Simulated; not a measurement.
System: H₅NSi···CH₄O.

The calculation's input:

```
crystal:
  periodic: [false, false, false]
  atoms:
    - { symbol: Si, position_ang: [-0.584836, -1.045153, 0.531859] }
    - { symbol: H, position_ang: [-0.053365, -0.964638, -0.819902] }
    - { symbol: H, position_ang: [-2.004234, -0.526393, 0.494076] }
    - { symbol: H, position_ang: [0.213448, -0.19241, 1.474912] }
    - { symbol: "N", position_ang: [-0.366796, -2.703749, 1.056742] }
    - { symbol: H, position_ang: [-0.27654, 0.832291, -1.466891] }
    - { symbol: O, position_ang: [-0.366589, 1.642659, -0.934408] }
    - { symbol: C, position_ang: [0.92441, 2.19478, -0.767175] }
    - { symbol: H, position_ang: [-0.537125, -2.901353, 2.047361] }
    - { symbol: H, position_ang: [-0.796296, -3.443079, 0.492486] }
    - { symbol: H, position_ang: [1.343255, 2.619655, -1.711473] }
    - { symbol: H, position_ang: [1.661894, 1.462257, -0.360293] }
    - { symbol: H, position_ang: [0.842774, 3.025232, -0.037093] }
basis:
  gaussian: { orbitals: def2-SVP }
hamiltonian:
  xc: pbe
relax:
  f_tol: 0.03
  max_steps: 50
output:
  orbitals: {}
```

Launched as:

```sh
dft run input.yaml --threads 2 --pin off --max-ram 3072MiB --backend cpu --events-out ev --progress --plain --runs-dir out
```

The fields are those of the relaxed geometry.

Method: RKS PBE/def2-SVP.

Question: What will maps of the electron density and electron localisation function show?

Answer: Si1···O7 (3.01 Å): the density falls to about 0.08 e/Å³ on the way; the ELF dips to about 0.05 between them.
C–O (1.42 Å): the density is about 2 e/Å³ at the midpoint, with its minimum of 1.7 e/Å³ about 0.5 Å from C; the ELF peaks at about 0.90 between the atoms (a polar covalent bond).
Si–N (1.76 Å): ρ at the midpoint is about 1 e/Å³; the ELF peaks at about 0.90 between the atoms, as expected for a polar covalent bond.
C–H (1.12 Å): ρ at the midpoint is about 1.9 e/Å³; the ELF climbs to about 1 towards the hydrogen, as it does in any bond to H; an ordinary covalent bond to hydrogen.

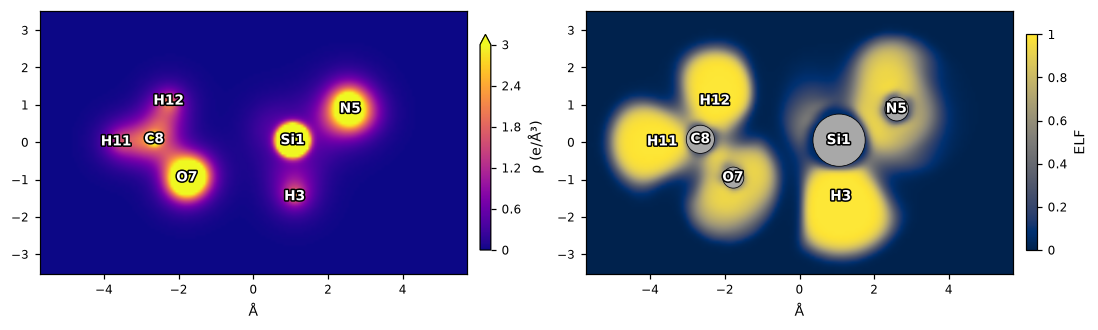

Computed electron density and electron localisation function on the plane of atoms H3, Si1 and N5, in this order. Grey discs cover the atomic cores in the ELF map. 

Timing: the PBE/def2-SVP relaxation behind this (13 atoms in its input) needed 26 s on 2 threads of Arm Neoverse V1, with a peak memory of 0.15 GiB. The host was shared, and the program was a development build.
